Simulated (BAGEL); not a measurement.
# SiH2 (SMILES [SiH2]) at FCI/STO-3G (density fitting with qzvpp-jkfit)

Aim: the vertical ionisation energy of SiH2 at FCI/STO-3G (density fitting with qzvpp-jkfit), from 2 runs. 

Program for the calculation: BAGEL 1.2.2.

### 1 The structure to begin with

SiH2: 3 atoms, total charge 0, spin state singlet. As SMILES, `[SiH2]`. Geometry: relaxed at PBE0-D4/def2-TZVP.

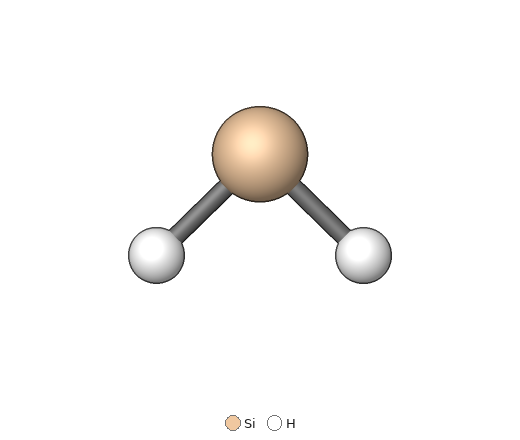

The structure, seen from a chosen angle (silicon light orange, hydrogen white).

### 2 The energy at FCI/STO-3G (density fitting with qzvpp-jkfit)

The input, job.json:

```json
{ "bagel": [

{
  "title": "molecule",
  "basis": "sto-3g",
  "df_basis": "qzvpp-jkfit",
  "angstrom": true,
  "geometry": [
    { "atom": "Si", "xyz": [   -0.491200,    0.468600,   -0.213600 ] },
    { "atom": "H", "xyz": [    0.840300,    0.578600,    0.522500 ] },
    { "atom": "H", "xyz": [   -0.349100,   -1.047200,   -0.308900 ] }
  ]
},
{ "title": "hf" },
{ "title": "fci", "nstate": 1, "ncore": 5 }

]}
```

On the command line:

```bash
$ BAGEL_NUM_THREADS=1 BAGEL job.json > job.out
```

What it wrote:

```text
* using 1 threads per process

  ===============================================================
  ===============================================================

  *** Geometry ***

  { "atom" : "Si", "xyz" : [     -0.928233,      0.885526,     -0.403646 ] },
  { "atom" : "H", "xyz" : [      1.587937,      1.093396,      0.987382 ] },
  { "atom" : "H", "xyz" : [     -0.659703,     -1.978921,     -0.583736 ] },

  Number of auxiliary basis functions:      164

  Since a DF basis is specified, we compute 2- and 3-index integrals:
    o Being stored without compression. Storage requirement is 0.000 GB

  Number of basis functions:       11
  Number of electrons      :       16

    * METHOD: MOLECULE                             0.02

  *** RHF ***

  === Nuclear Repulsion ===
     9.9562460366

      * DIIS with orbital gradients will be used.

  === RHF iteration (sto-3g) ===
      0       -286.65423601          0.01003590           0.00
      1       -286.66294176          0.00153493           0.00
      2       -286.66316462          0.00041351           0.00
      3       -286.66318945          0.00006970           0.00
      4       -286.66319005          0.00000715           0.00
      5       -286.66319006          0.00000017           0.00
      6       -286.66319006          0.00000001           0.00
      7       -286.66319006          0.00000000           0.00
    * SCF iteration converged.

    * Permanent dipole moment:
           (    0.055285,    -0.052763,     0.024038) a.u.

    * METHOD: HF                                   0.03

  ---------------------------
        FCI calculation
  ---------------------------

  Performs exactly the same way as Knowles & Handy 1984 CPL

  o alpha-beta strings
      length:            40
  o size of the space
      determinant space:  400
      spin-adapted space: 175

  o single displacement lists (alpha)
      length:           240
  o single displacement lists (beta)
      length:           240

     guess   0:   closed 111...               open ......

  === FCI iteration ===

      0  0      -286.66319006     1.21e-02      0.00
      1  0      -286.71403607     3.54e-03      0.00
      2  0      -286.71722891     8.02e-04      0.00
      3  0      -286.71737948     1.93e-04      0.00
      4  0      -286.71738840     4.44e-05      0.00
      5  0      -286.71738887     1.11e-05      0.00
      6  0      -286.71738890     2.29e-06      0.00
      7  0      -286.71738890     4.77e-07      0.00
      8  0      -286.71738890     1.09e-07      0.00
      9  0      -286.71738890     2.96e-08      0.00
     10  0      -286.71738890     7.64e-09      0.00
     11  0      -286.71738890     1.67e-09      0.00
     12  0      -286.71738890     4.72e-10      0.00
     13  0      -286.71738890     1.24e-10      0.00
     14  0 *    -286.71738890     2.67e-11      0.00

     * ci vector, state   0, <S^2> = -0.0000
       222...     0.9707699898
       22.2..    -0.1116105214
       2.2.2.    -0.0795178687
       22..2.    -0.0692334433
       a2b2..    -0.0583353751
       b2a2..    -0.0583353751
       2.2..2    -0.0566067550
       .222..    -0.0563236551
       2ab.ba     0.0501426400
       2ba.ab     0.0501426400

    * METHOD: FCI                                  0.00

  ===============================================================
```

Run time: 0.18 s. Hardware: 1 thread of Arm Neoverse V1, shared host.

### 3 The doublet cation

The input, job.json:

```json
{ "bagel" : [

{
  "title" : "molecule",
  "basis" : "sto-3g",
  "df_basis" : "qzvpp-jkfit",
  "angstrom" : "true",
  "geometry" : [
    { "atom" : "Si", "xyz" : [   -0.491200,    0.468600,   -0.213600 ] },
    { "atom" : "H", "xyz" : [    0.840300,    0.578600,    0.522500 ] },
    { "atom" : "H", "xyz" : [   -0.349100,   -1.047200,   -0.308900 ] }
  ]
},
{
  "title" : "hf",
  "charge" : 2
},
{
  "title" : "fci",
  "nstate" : 1,
  "charge" : 1,
  "ncore" : 5,
  "nspin" : 1
}

]}
```

On the command line:

```bash
$ BAGEL_NUM_THREADS=1 BAGEL job.json > job.out
```

What it wrote:

```text
* using 1 threads per process

  ===============================================================
  ===============================================================

  *** Geometry ***

  { "atom" : "Si", "xyz" : [     -0.928233,      0.885526,     -0.403646 ] },
  { "atom" : "H", "xyz" : [      1.587937,      1.093396,      0.987382 ] },
  { "atom" : "H", "xyz" : [     -0.659703,     -1.978921,     -0.583736 ] },

  Number of auxiliary basis functions:      164

  Since a DF basis is specified, we compute 2- and 3-index integrals:
    o Being stored without compression. Storage requirement is 0.000 GB

  Number of basis functions:       11
  Number of electrons      :       16

    * METHOD: MOLECULE                             0.02

  *** RHF ***

  === Nuclear Repulsion ===
     9.9562460366

      * DIIS with orbital gradients will be used.

  === RHF iteration (sto-3g) ===
      0       -285.74364245          0.03304517           0.00
      1       -285.79577733          0.00631788           0.00
      2       -285.79718338          0.00209072           0.00
      3       -285.79746895          0.00020585           0.00
      4       -285.79747200          0.00001044           0.00
      5       -285.79747201          0.00000060           0.00
      6       -285.79747201          0.00000003           0.00
      7       -285.79747201          0.00000000           0.00
    * SCF iteration converged.

    * Permanent dipole moment:
           (    0.292513,    -0.279023,     0.127204) a.u.

    * METHOD: HF                                   0.03

  ---------------------------
        FCI calculation
  ---------------------------

  Performs exactly the same way as Knowles & Handy 1984 CPL

  o alpha-beta strings
      length:            35
  o size of the space
      determinant space:  300
      spin-adapted space: 210

  o single displacement lists (alpha)
      length:           240
  o single displacement lists (beta)
      length:           150

     guess   0:   closed 11....               open ..1...

  === FCI iteration ===

      0  0      -286.42917468     1.48e-02      0.00
      1  0      -286.48764984     5.18e-03      0.00
      2  0      -286.49325223     1.26e-03      0.00
      3  0      -286.49354092     2.73e-04      0.00
      4  0      -286.49355589     6.68e-05      0.00
      5  0      -286.49355674     1.74e-05      0.00
      6  0      -286.49355681     5.28e-06      0.00
      7  0      -286.49355682     1.31e-06      0.00
      8  0      -286.49355682     2.35e-07      0.00
      9  0      -286.49355682     7.36e-08      0.00
     10  0      -286.49355682     2.45e-08      0.00
     11  0      -286.49355682     4.39e-09      0.00
     12  0      -286.49355682     8.34e-10      0.00
     13  0      -286.49355682     1.69e-10      0.00
     14  0 *    -286.49355682     5.18e-11      0.00

     * ci vector, state   0, <S^2> = 0.7500
       22a...     0.9668839203
       2.a.2.     0.0839439279
       2ba.a.    -0.0820029714
       a22...    -0.0746629620
       2aa.b.     0.0696632918
       .2a2..     0.0635222479
       2.2..a     0.0625605265
       2.a..2     0.0606439501
       ab2.a.    -0.0574309995
       a2.2..    -0.0547101364
       b2a..a     0.0538712946

    * METHOD: FCI                                  0.00

  ===============================================================
```

Wall time 0.18 s (1 thread of Arm Neoverse V1, shared host).

### 4 Summary of results

Level: FCI/STO-3G (density fitting with qzvpp-jkfit), 5 core orbitals frozen.

```
                                          quantity          value
                        singlet SiH2: total energy  -286.71739 Eh
                      doublet cation: total energy  -286.49356 Eh
vertical ionisation energy (to the doublet cation)       6.091 eV
```

**Reading.** The vertical ionisation energy comes to 6.09 eV (140 kcal/mol). In a minimal basis such a difference can be off by several eV, whatever the method.
